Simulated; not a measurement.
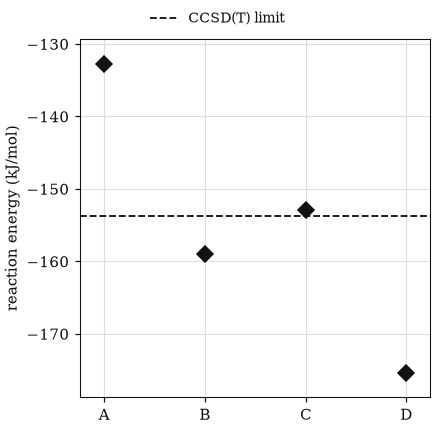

Electronic reaction energy of CH₆BClSi (C[SiH2]BCl) + HF (F) → CH₅FSi (C[SiH2]F) + BH₂Cl (BCl) (SMILES in brackets) at several levels (functionals in def2-TZVPP unless a basis is named), isolated molecules at PBE0-D4 triple-zeta geometries, minima by their frequencies, no zero-point or thermal terms. The line is frozen-core CCSD(T) at the basis limit (MP2 extrapolated from triple and quadruple zeta, plus CCSD(T) less MP2 in a smaller set). The distance of CCSD/def2-SVP and HF/def2-SVP to the limit includes basis error.

The letters stand for CCSD/def2-SVP, HF/def2-SVP, MP2/def2-limit and revPBE-D4. Which is which?

Answer. A: revPBE-D4 (−132.7 kJ/mol); B: MP2/def2-limit (−159.0 kJ/mol); C: CCSD/def2-SVP (−152.9 kJ/mol); D: HF/def2-SVP (−175.4 kJ/mol).

Caveats: one conformer of each flexible molecule.
